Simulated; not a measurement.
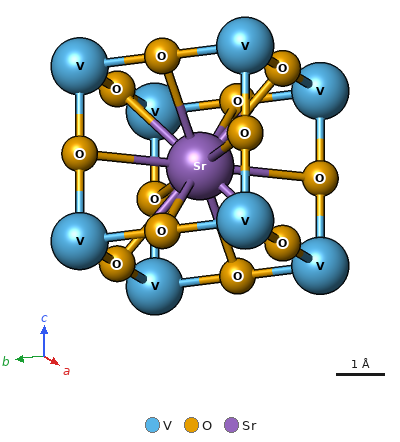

The structure as given in the input (ball-and-stick view of the cell of the calculation, seen at an oblique angle).

## SrVO₃: single-point calculation

SrVO₃ (5 atoms in the cell), computed with DFT, r2SCAN, plane waves, PAW, spin-polarised.

The structure is a generated one, with these elements put on the sites of a known structure type; it need not be a known phase. Figures and captions count atoms from 1; the log counts them from 0 in places.

## Input file
```yaml
crystal:
  lattice:
    - [3.84139548, 0.0, 0.0]
    - [0.0, 3.84139548, 0.0]
    - [0.0, 0.0, 3.84139548]
  atoms:
    - { symbol: V, position: [0.0, 0.0, 0.0], spin: 0.8 }
    - { symbol: O, position: [0.5, 0.0, 0.0] }
    - { symbol: O, position: [0.0, 0.5, 0.0] }
    - { symbol: O, position: [0.0, 0.0, 0.5] }
    - { symbol: Sr, position: [0.5, 0.5, 0.5] }
kpoints:
  mp_grid: { grid: [5, 5, 5], shift: [0, 0, 0] }
magnetization:
  spin_polarized: true
scf:
  occupations: { method: fermi_dirac }
  mixing: { algorithm: broyden, beta: 0.7, ndim: 8 }
hamiltonian:
  pseudopotentials: { kind: paw }
  xc: r2scan
basis:
  ecutwfc: 500
output:
  forces: true
  stress: true
  eigenvalues: true
  write_density: true
  write_potential: true
  elf: true
  volumetric_format: npy
```

Hardware: 1 thread of an x86-64 CPU, shared host.

Launched with:
```bash
dft run input.yaml --threads 1 --pin off --max-ram 2560MiB --backend cpu --events-out ev --progress --plain --runs-dir out
```

## What the program printed
```
Engine: dft, x86_64-unknown-linux-gnu
Pseudopotentials: kind: paw
Pseudopotential: V, paw, valence charge 13, recommended cutoff 500 eV (meta_gga), V.paw
Pseudopotential: O, paw, valence charge 6, recommended cutoff 500 eV (meta_gga), O.paw
Pseudopotential: Sr, paw, valence charge 10, recommended cutoff 500 eV (meta_gga), Sr.paw
Functional definition: r2SCAN
  parameter k0 = 0.174
  parameter k1 = 0.065
  parameter a1 = 4.9479
  exchange = r2scan_x(k0 = k0, k1 = k1, a1 = a1)
  correlation = r2scan_c
Crystal: 5 atoms, lattice volume = 56.685 Å³
Basis set: ecut = 500 eV, 1419 PW (Γ), exchange–correlation on 120×120×120 points (64 copies of the dense FFT grid, shifted against one another)
Bands: 26, of which v1, the nominal top of the filled ones, is band 21 counted from 1 (20 counted from 0)
Symmetry: 48 space group operations
Space group: Pm-3m (ITA 221), of the structure as read, at distance tolerance 3.8e-5 Å
Magnetic group: BNS 221.92 (UNI 1594), of the structure as read, at distance tolerance 3.8e-5 Å
k-points: 10 of 125
Non-local potential: V, projectors of the file, l = 0: 3, l = 1: 2, l = 2: 3, l = 3: 1
Non-local potential: O, projectors of the file, l = 0: 2, l = 1: 2, l = 2: 1
Non-local potential: Sr, projectors of the file, l = 0: 3, l = 1: 2, l = 2: 2
PAW form: soft (Blöchl's): semilocal exchange-correlation on the pseudo side does not see the compensation charge
PAW frozen core: V, regenerated for the run's functional (the file was generated under x = pbe(κ = 0.804, μ = 0.2195149727645171), c = pbe(β = 0.06672455060314922))
PAW frozen core: O, regenerated for the run's functional (the file was generated under x = pbe(κ = 0.804, μ = 0.2195149727645171), c = pbe(β = 0.06672455060314922))
PAW frozen core: Sr, regenerated for the run's functional (the file was generated under x = pbe(κ = 0.804, μ = 0.2195149727645171), c = pbe(β = 0.06672455060314922))
PAW one-centre angular grid: V, 590 points (default); XC on 160 Gauss nodes
PAW one-centre angular grid: O, 302 points (default); XC on 160 Gauss nodes
PAW one-centre angular grid: Sr, 302 points (default); XC on 160 Gauss nodes
Initial density: superposition of atomic densities (chi_scale 0.1, normalization cell, long waves kept (reshape's long-wave potential 0.00 eV rms))
Starting moments: Σ|m| = 0.8 μB on 1 of 5 sites
Initial wavefunctions: pseudopotential atomic-orbital guess
Functional: x = r2scan, c = r2scan; τ floored in thin density (d = 2e-4 eV/Å³)
SCF iter   1: F=—  HF=-8185.822159 eV  |F-HF|=—  |Δ(HF+E_count)|=         —  Δρ=3.19e-2 (↑3.04e-2 ↓3.19e-2)  dr2=2.30e0  dr2_τ=8.21e-2  dr2_m=1.69e-2  M=0.754 μB ∫|m|=0.793 μB  β_m=1.00  ethr=3.10e-3  ⟨swp⟩=6.7  Hψ=2474  notcnv=0
Mixer restart at iter 1: flushing history
preconditioner: auto → Kerker (q_TF=auto, 2.585 Å⁻¹)  [metal: Δε(μ)=0.073 eV  Ē_g=13.965 eV  σ=0.100 eV  W_gap=0.18  n_scr=18 (ndim 8)  ℏωp=27.5 eV  f_vac=0.000  D(μ)=1.32/eV (n_scr^D=6)]
spin=Collinear: Kerker preconditioning applied to the charge; magnetization (m = ρ↑ − ρ↓) channel mixes plain (no charge-response kernel on spin).
SCF iter   2: F=—  HF=-8184.963583 eV  |F-HF|=—  |Δ(HF+E_count)|=   8.59e-1  Δρ=1.55e-2 (↑1.55e-2 ↓1.45e-2)  dr2=3.77e-1  dr2_τ=1.16e-2  dr2_m=1.19e-2  M=0.822 μB ∫|m|=0.863 μB  β_m=1.00  ethr=3.10e-3  ⟨swp⟩=2.4  Hψ=1190  notcnv=0  κ⁻¹=1.0e0(r=1)
preconditioner: auto → Resta (q_TF=auto, 2.585 Å⁻¹)  ε∞=5.3  [insulator: Δε(μ)=0.493 eV  Ē_g=13.218 eV  σ=0.100 eV  W_gap=0.53  n_scr=18 (ndim 8)  ℏωp=27.5 eV  f_vac=0.000  D(μ)=1.41/eV (n_scr^D=6)  ε∞_Penn≈5.3]
spin=Collinear: Resta preconditioning applied to the charge; magnetization (m = ρ↑ − ρ↓) channel mixes plain (no charge-response kernel on spin).
SCF iter   3: F=—  HF=-8185.185501 eV  |F-HF|=—  |Δ(HF+E_count)|=   2.22e-1  Δρ=7.47e-3 (↑7.47e-3 ↓5.18e-3)  dr2=7.10e-2  dr2_τ=2.29e-3  dr2_m=2.86e-3  M=0.878 μB ∫|m|=0.937 μB  β_m=1.00  ethr=9.19e-4  ⟨swp⟩=3.1  Hψ=998  notcnv=0  κ⁻¹=9.9e-2(r=2)
SCF iter   4: F=—  HF=-8185.339489 eV  |F-HF|=—  |Δ(HF+E_count)|=         —  Δρ=7.41e-3 (↑7.41e-3 ↓2.79e-3)  dr2=3.08e-2  dr2_τ=7.18e-4  dr2_m=1.04e-2  M=0.969 μB ∫|m|=1.095 μB  β_m=1.00  ethr=1.73e-4  ⟨swp⟩=2.0  Hψ=1022  notcnv=0
Mixer restart at iter 4: flushing history
SCF iter   5: F=—  HF=-8185.359338 eV  |F-HF|=—  |Δ(HF+E_count)|=   1.98e-2  Δρ=2.34e-3 (↑2.34e-3 ↓1.46e-3)  dr2=9.24e-3  dr2_τ=1.05e-4  dr2_m=5.18e-4  M=0.982 μB ∫|m|=1.138 μB  β_m=1.00  ethr=7.51e-5  ⟨swp⟩=2.4  Hψ=1030  notcnv=0  κ⁻¹=1.0e0(r=1)
SCF iter   6: F=—  HF=-8185.361248 eV  |F-HF|=—  |Δ(HF+E_count)|=   1.91e-3  Δρ=7.01e-4 (↑6.29e-4 ↓7.01e-4)  dr2=1.22e-3  dr2_τ=1.91e-5  dr2_m=3.99e-5  M=0.984 μB ∫|m|=1.155 μB  β_m=1.00  ethr=2.25e-5  ⟨swp⟩=2.1  Hψ=1016  notcnv=0  κ⁻¹=1.1e-1(r=2)
SCF iter   7: F=—  HF=-8185.360923 eV  |F-HF|=—  |Δ(HF+E_count)|=   3.25e-4  Δρ=4.49e-4 (↑4.49e-4 ↓2.52e-4)  dr2=1.96e-4  dr2_τ=8.67e-6  dr2_m=9.30e-6  M=0.983 μB ∫|m|=1.155 μB  β_m=1.00  ethr=2.97e-6  ⟨swp⟩=2.0  Hψ=946  notcnv=0  κ⁻¹=3.0e-2(r=3)
SCF iter   8: F=—  HF=-8185.361161 eV  |F-HF|=—  |Δ(HF+E_count)|=   2.38e-4  Δρ=1.50e-4 (↑9.07e-5 ↓1.50e-4)  dr2=2.78e-5  dr2_τ=5.70e-7  dr2_m=9.03e-7  M=0.983 μB ∫|m|=1.153 μB  β_m=1.00  ethr=4.79e-7  ⟨swp⟩=2.0  Hψ=933  notcnv=0  κ⁻¹=1.1e-3(r=4)
SCF iter   9: F=—  HF=-8185.361204 eV  |F-HF|=—  |Δ(HF+E_count)|=   4.27e-5  Δρ=2.40e-5 (↑2.40e-5 ↓2.33e-5)  dr2=8.38e-7  dr2_τ=1.92e-8  dr2_m=4.56e-8  M=0.983 μB ∫|m|=1.153 μB  β_m=1.00  ethr=6.79e-8  ⟨swp⟩=2.0  Hψ=958  notcnv=0  κ⁻¹=6.2e-5(r=5)
SCF iter  10: F=—  HF=-8185.361204 eV  |F-HF|=—  |Δ(HF+E_count)|=   7.50e-7  Δρ=1.02e-5 (↑1.02e-5 ↓7.23e-6)  dr2=1.04e-7  dr2_τ=3.19e-9  dr2_m=5.94e-9  M=0.983 μB ∫|m|=1.154 μB  β_m=1.00  ethr=2.04e-9  ⟨swp⟩=2.2  Hψ=907  notcnv=0  κ⁻¹=8.6e-6(r=6)
SCF iter  11: F=—  HF=-8185.361204 eV  |F-HF|=—  |Δ(HF+E_count)|=   8.65e-8  Δρ=2.92e-6 (↑2.92e-6 ↓1.41e-6)  dr2=7.06e-9  dr2_τ=1.34e-10  dr2_m=1.18e-9  M=0.983 μB ∫|m|=1.154 μB  β_m=1.00  ethr=2.54e-10  ⟨swp⟩=2.0  Hψ=959  notcnv=0  κ⁻¹=4.2e-7(r=7)
SCF iter  12: F=-8185.361204 eV  HF=-8185.361204 eV  |F-HF|=2.65e-9  |Δ(HF+E_count)|=   7.66e-9  Δρ=1.63e-6 (↑1.63e-6 ↓8.00e-7)  dr2=3.65e-9  dr2_τ=4.41e-11  dr2_m=1.40e-10  M=0.983 μB ∫|m|=1.154 μB  ethr=1.72e-11  ⟨swp⟩=5.7  Hψ=3065  notcnv=0
SCF 1 converged in 12 iterations: F = -8185.361204 eV  dr2 = 3.65e-9
  greatest PAW one-centre occupation: 1.000 electrons in one spin orbital (limit 2), on the V atom at site 0 (counted from 0), in its partial waves of l = 1
```

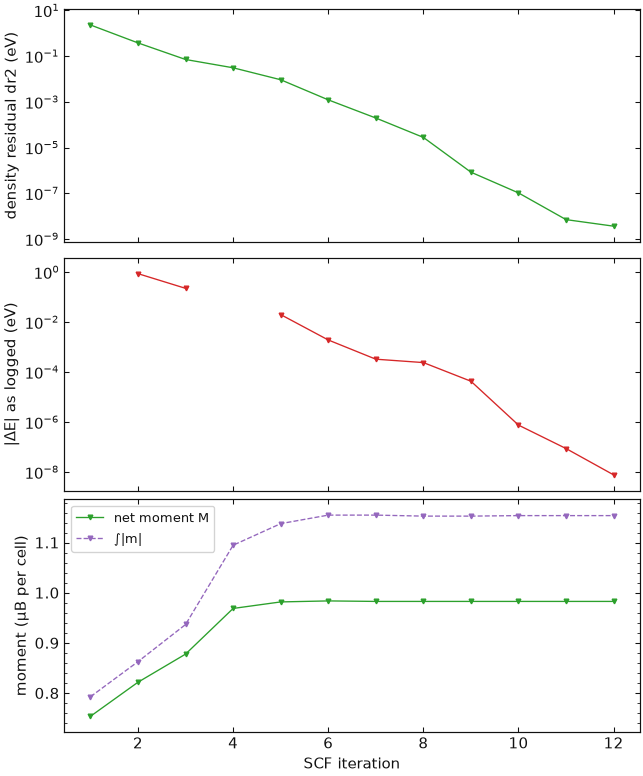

Convergence of the self-consistent field: density residual dr2, size of the energy change and magnetic moment against the SCF iteration. The residual falls at every step. The net moment goes from 0.8 to 1.0 μB per cell.

```
this state was not tested for a lower state beside it, because the mixer in use, unlike msr1, does not test its closes by its own steps (another_mixer; see scf.mixing.algorithm and scf.lower_state_search)
SCF converged after 12 iterations
Magnetization: 0.9834 μB (20.9917 up, 20.0083 down)
Absolute magnetization: 1.1529 μB (∫|ρ↑−ρ↓|, with the PAW one-centre terms)
Spin contamination: 0.0230 ħ² per cell (⟨S²⟩ above its minimum at these occupations)
Per-site moments (μB) at R_I (Å): [(0.8086907863926871, 0.79228781775), (-0.02433892440457234, 0.79228781775), (-0.02433892440457238, 0.79228781775), (-0.02433892440457268, 0.79228781775), (0.0007076860395083615, 1.1204641771650332)]
Free energy (F): -8185.361204 eV
Harris-Foulkes:  -8185.361204 eV  (|F-HF|=2.65e-9)
Internal energy: -8185.327409 eV  (E = F + TS)
E sigma→0 (E₀):  -8185.344307 eV
Entropy (-TS):   -0.033795 eV (-6.759 meV/atom)
Fermi energy:    12.126641 eV
--- Per-component energies (eV) ---
  E_band       = -258.588243
  E_kinetic    = 1114.752692
  E_local      = -2639.040351  (includes V_loc(G=0)·N_el)
  E_nonlocal   = 292.966789
  E_hartree    = 982.834362
  E_xc         = -514.156381
  E_vxc        = -683.724742  (∫ρ·V_xc dr)
  E_paw        = -4313.524168  (= ΣΔE_a)
  E_vpaw       = -351.155112  (= ΣTr[D̂ρ^β])
  E_aug_tail   = 0.003313  (compensation charges beyond the density's cutoff)
  E_vtau       = 41.942158  (kinetic-family band-sum trace: ∫τ·v_τ [+ j·A + Jᵃ·Aᵃ] dr)
  E_ewald      = -3108.656024
  E_core_change = -0.507640  (= ΣΔE_core)
  E_smearing   = -0.033795  (= −TS)
  E_closure    = 0.000000  (closes the sum)
  Σ components = -8185.361204   (vs F -8185.361204, Δ=0.00e0)
--- Forces (eV/Å), atoms counted from 1 ---
  atom   1  V      0.00000000    -0.00000000    -0.00000000
  atom   2  O     -0.00000000    -0.00000000    -0.00000000
  atom   3  O      0.00000000     0.00000000     0.00000000
  atom   4  O      0.00000000     0.00000000     0.00000000
  atom   5  Sr     0.00000000     0.00000000     0.00000000
  max |Σ_I F_I| component: 3.12e-29 eV/Å
--- Stress (GPa, compression-positive) ---
       -0.213717       0.000000       0.000000
       -0.000000      -0.213717       0.000000
        0.000000       0.000000      -0.213717
  P = ⅓ Tr σ = -0.2137 GPa (-2.137 kbar)
--- Band table (eV; the first three rows and the last of 20) ---
  k-point 0 ↑: bands = ["-56.8209", "-29.4984", "-29.4984", "-29.4984", "-23.3303", "-8.5591", "-7.3861", "-7.3861", "-4.7250", "-4.7250", "-4.7250", "6.9148", "6.9148", "6.9148", "8.9180", "8.9180", "8.9180", "9.8028", "9.8028", "9.8028", "10.7165", "10.7165", "10.7165", "13.5311", "13.5311", "16.3559"]
  k-point 1 ↑: bands = ["-56.8208", "-29.5103", "-29.4978", "-29.4978", "-23.3191", "-8.5581", "-7.3984", "-7.3718", "-4.7034", "-4.7034", "-4.5172", "6.3682", "6.8944", "6.8944", "8.2919", "8.2919", "8.6024", "8.7674", "9.5403", "9.5403", "10.7468", "11.6404", "11.6404", "13.5375", "14.6425", "17.0283"]
  k-point 2 ↑: bands = ["-56.8205", "-29.5295", "-29.4968", "-29.4968", "-23.3009", "-8.6484", "-7.3484", "-7.2600", "-4.6679", "-4.6679", "-4.2284", "5.4695", "6.9011", "6.9011", "7.5579", "7.5579", "7.7571", "8.1611", "9.3646", "9.3646", "10.7968", "12.5996", "12.5996", "13.5446", "15.8085", "18.1801"]
  k-point 9 ↓: bands = ["-55.4560", "-28.1739", "-28.1737", "-28.1737", "-23.2582", "-7.5061", "-7.2743", "-7.2743", "-4.9392", "-4.9392", "-4.7731", "5.2209", "5.8048", "5.8048", "6.2305", "6.4333", "6.4333", "9.8478", "9.8478", "10.0023", "14.5914", "14.6082", "14.6082", "17.9249", "17.9249", "18.5912"]
```

## File rho_z.tsv
```
# z_ang	rho[e/angstrom^3]	rho_spin[e/angstrom^3]
# format = dft-planar-average/11
# lattice	3.841395480	0.000000000	0.000000000
# lattice	0.000000000	3.841395480	0.000000000
# lattice	0.000000000	0.000000000	3.841395480
# sites	5
# site	23	0.000000000	0.000000000	0.000000000
# site	8	1.920697740	0.000000000	0.000000000
# site	8	0.000000000	1.920697740	0.000000000
# site	8	0.000000000	0.000000000	1.920697740
# site	38	1.920697740	1.920697740	1.920697740
0.000000	1.803350e0	5.630493e-2
0.128047	1.698175e0	5.710537e-2
0.256093	1.412537e0	5.581219e-2
0.384140	1.035208e0	4.724659e-2
0.512186	6.816978e-1	3.303606e-2
0.640233	4.301383e-1	1.975626e-2
0.768279	2.890818e-1	1.154166e-2
0.896326	2.315705e-1	7.152303e-3
1.024372	2.338703e-1	4.249426e-3
1.152419	2.848351e-1	2.266229e-3
1.280465	3.793457e-1	8.589697e-4
1.408512	5.090822e-1	-3.074105e-4
1.536558	6.548339e-1	-1.353978e-3
1.664605	7.849942e-1	-2.047698e-3
1.792651	8.716881e-1	-2.183202e-3
1.920698	9.014519e-1	-2.116145e-3
2.048744	8.716881e-1	-2.183202e-3
2.176791	7.849942e-1	-2.047698e-3
2.304837	6.548339e-1	-1.353978e-3
2.432884	5.090822e-1	-3.074105e-4
2.560930	3.793457e-1	8.589697e-4
2.688977	2.848351e-1	2.266229e-3
2.817023	2.338703e-1	4.249426e-3
2.945070	2.315705e-1	7.152303e-3
3.073116	2.890818e-1	1.154166e-2
3.201163	4.301383e-1	1.975626e-2
3.329209	6.816978e-1	3.303606e-2
3.457256	1.035208e0	4.724659e-2
3.585302	1.412537e0	5.581219e-2
3.713349	1.698175e0	5.710537e-2
```

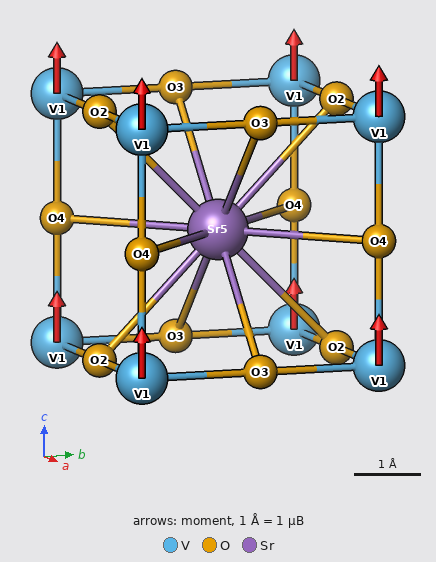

Magnetic moments of the sites as red arrows (ball-and-stick view of the cell of the calculation, seen slightly off an axis; atoms are numbered from 1 in the order of the input); small moments hardly show. The run is collinear, so the axis drawn is arbitrary. Site moments: V1 (0.81 μB). They are counted near the atoms and needn't add up to the moment of the cell.

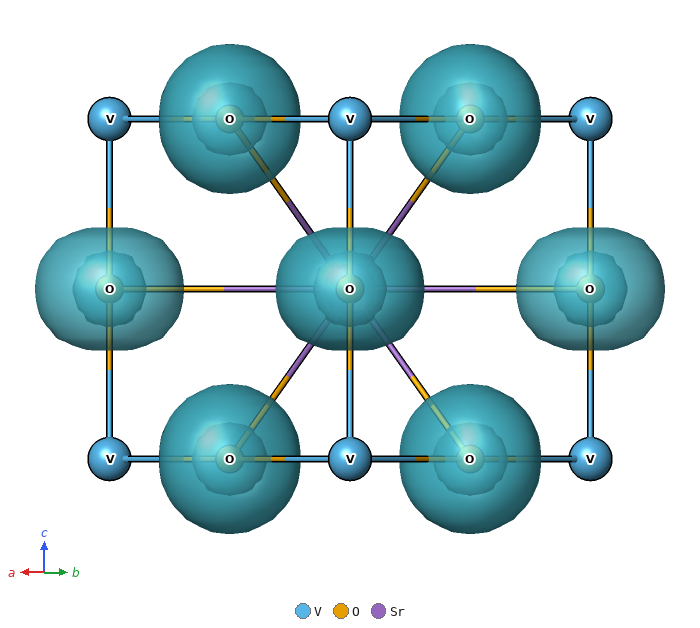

Isosurface of the ELF at 0.75 (cyan), seen along [110]. Only the valence region is drawn (cores and ρ < 0.01 e/Å³ removed). Sticks mark near contacts. The outline is the cell set on symmetry axes. Profiles from the grid: V–O (1.92 Å): the ELF is about 0.20 at the midpoint; no shared pair; the contact is polar. Sr–O (2.72 Å): the ELF is about 0.05 at the midpoint (no shared pair; the contact is polar). In a PAW calculation such maps are meaningful between the atoms, not at the nuclei.

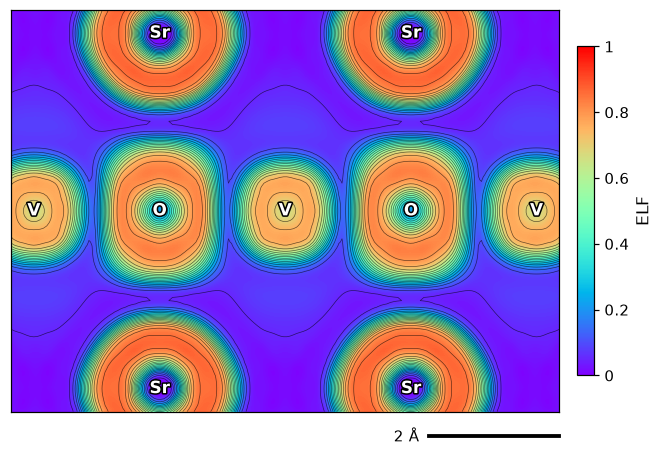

Electron localisation function on the (11̄0) plane of the conventional cell. Atoms in the plane: V, O and Sr. V–O (1.92 Å): the ELF is about 0.20 at the midpoint (no shared pair; the contact is polar). Sr–O (2.72 Å): the ELF is about 0.05 at the midpoint; no shared pair; the contact is polar. The strong features right at V and Sr lie inside the PAW spheres (semicore, d or f shells) and say nothing about bonding.

## Key numbers

| quantity | value |
| --- | --- |
| outcome | converged |
| space group (tolerance 0.01 Å) | Pm-3m (221) |
| electrons treated | 41 |
| free energy | −8185.3612 eV |
| Fermi energy | 12.127 eV |
| net moment of the cell | 0.98 μB |
| integrated absolute moment | 1.15 μB |
| pressure | −0.21 GPa |
| largest force (length of the vector) | under 0.001 eV/Å |
| wall time | 5 s |
| peak memory | 0.51 GiB |

## Notes

Settings chosen away from the usual ones: scf.mixing.algorithm set to broyden; scf.mixing.beta set to 0.7; scf.mixing.ndim set to 8. Warnings of the run: the state was not tested for a lower one.
